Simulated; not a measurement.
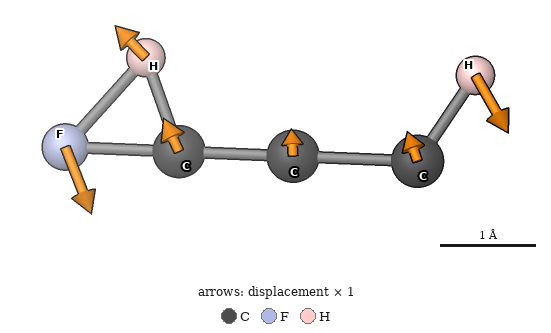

This is a relaxation of C₃H₂F (charge +1). The starting structure is drawn; orange arrows show the displacements, at their true length. The two geometries are superimposed by the best rigid fit.

A ball-and-stick model, seen at a tilt.



Computed with an electronic-structure code, RKS PBE-D4/def2-SVP.

Input file:
```yaml
crystal:
  periodic: [false, false, false]
  atoms:
    - {symbol: C, position_ang: [-0.351149, 1.022968, -0.161790]}
    - {symbol: C, position_ang: [0.077655, -0.226263, 0.035758]}
    - {symbol: C, position_ang: [0.470545, -1.370860, 0.216793]}
    - {symbol: F, position_ang: [0.862520, -2.512636, 0.397412]}
    - {symbol: H, position_ang: [0.670605, -1.581209, 1.236269]}
    - {symbol: H, position_ang: [-0.516224, 1.694333, 0.680976]}
basis:
  gaussian: {orbitals: def2-SVP}
total_charge: 1
hamiltonian: {xc: pbe, dispersion: d4}
relax: {f_tol: 0.03, max_steps: 250}
```

Command:
```bash
dft run in.yaml --threads 2 --pin off --events-out ev --progress --plain --max-ram 4352MiB
```

Describe the change and its energy.

After 9 accepted moves (10 points after the start) the energy has fallen by 137.0 kcal/mol. The largest force component goes from 11 to 0.015 eV/Å. The line search rejected the trial step at point 6 of the run, counted from 0. The largest move after the best rigid fit is that of F4, 0.78 Å. Largest moves by element: F 0.78 Å, H 0.73 Å, C 0.41 Å. Some distances before and after: F4–H5 1.268 → 2.021 Å, C2–C3 1.224 → 1.378 Å, C1–C2 1.335 → 1.237 Å, C3–F4 1.221 → 1.275 Å. Bond angles that change, for instance: C2–C3–F4 180.0° → 121.0°, C2–C1–H6 120.7° → 179.3°, F4–C3–H5 67.1° → 115.5°. The run took 9 s on 2 threads of Arm Neoverse V1 (shared host).
